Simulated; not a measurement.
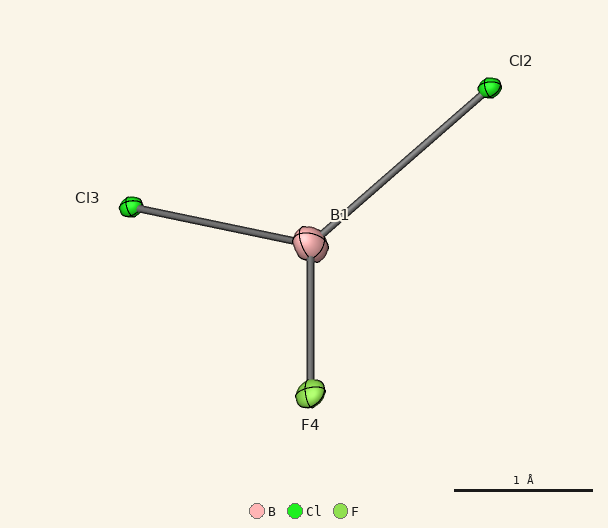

Displacement ellipsoids at the 50 % level, enlarged 2 times, from the internal vibrations of the free molecule (harmonic, no overall translation or rotation; no half-axis is drawn under 0.075 Å). Vibrations computed with RKS PBE0-D4/def2-TZVP. Temperature: 100 K.

List U_eq and the three principal root-mean-square amplitudes for each kind of atom.

| atom | U_eq (Å²) | rms amplitudes (Å) |
| --- | --- | --- |
| B1 | 0.0019 | 0.038, 0.041, 0.051 |
| Cl2, Cl3 | 0.00041 | 0.005, 0.019, 0.029 |
| F4 | 0.00097 | 0.011, 0.037, 0.038 |

Time and hardware: the PBE0-D4/def2-TZVP vibrational analysis behind this (4 atoms in its input) needed 13 s (wall time) on 4 threads of Arm Neoverse V1. The host was shared, and the program was a development build.
